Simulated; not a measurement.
# Neighbours in ZrC, shell by shell

ZrC in the cubic space group Fm3̄m, a = 4.670 Å. The picture shows the structure after relaxing cell and atoms with PBEsol.

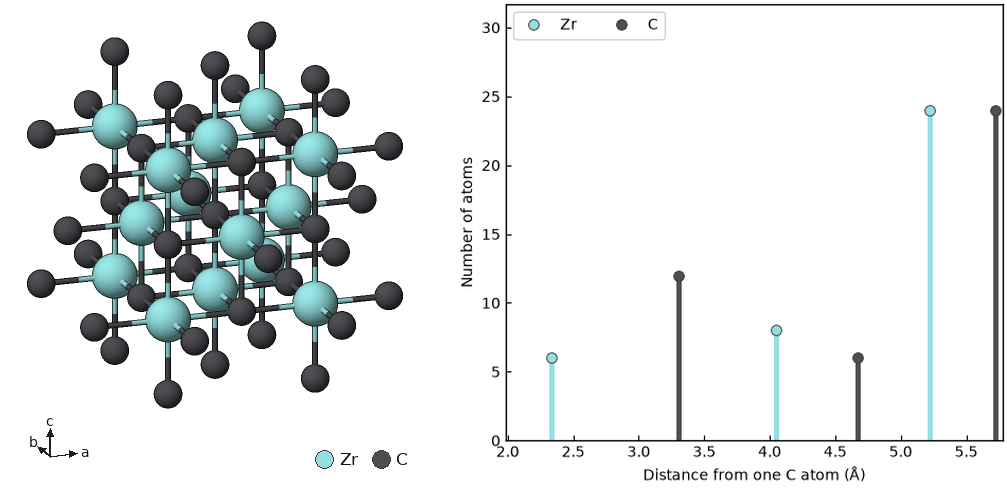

Counting outward from one C, the atoms come in shells: 6 Zr at 2.33 Å, 12 C at 3.30 Å, 8 Zr at 4.04 Å and 6 C at 4.67 Å. These are the distances at which a pair distribution function of the crystal peaks. The nearest other C atoms lie 3.30 Å away, 1.41 times as far as the first shell.

```
distance (Å)  element  atoms
       2.335       Zr      6
       3.302        C     12
       4.044       Zr      8
       4.670        C      6
       5.221       Zr     24
       5.719        C     24
```

Cost of the run (cell relaxation, PBEsol, ZrC, 8 atoms, k-mesh 10×10×10, cutoff 420 eV): 13 s of wall time on 4 threads of Arm Neoverse V1, shared host.
